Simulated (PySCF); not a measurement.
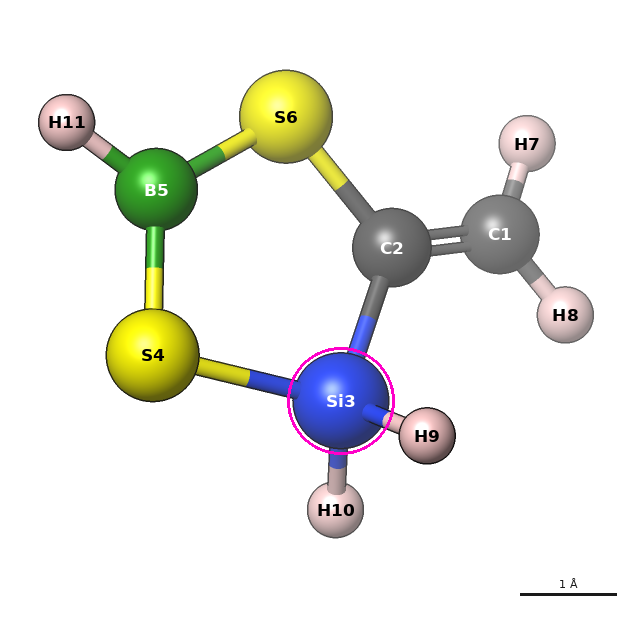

Orthographic view. Atoms fade into the background with distance from the viewer. The computed structure is the end point of a PBE0-D3(BJ)/def2-SVP optimisation. No frequency run is at hand to confirm it as a minimum.

Q: Which atoms are bonded to the circled atom?

A: The circled atom is Si3; it is bonded to C2, S4, H9, H10.

Q: Which two atoms are farthest apart in space?

A: H8 and H11, 6.02 Å.

Q: What is the shortest path along bonds from the circled atom to H7?

A: Si3–C2–C1–H7, 3 bonds; through space the two are 3.88 Å apart.

Q: Of Si3 and H10, which is nearer the viewer?

A: Si3; the bond to H10 points away from the viewer, so it looks shorter than its 1.49 Å.

Timing: the PBE0-D3(BJ)/def2-SVP geometry optimisation behind this (11 atoms in its input) took 37 s on one thread of Arm Neoverse V1, with a peak memory of 0.51 GiB. The host was shared with other jobs.
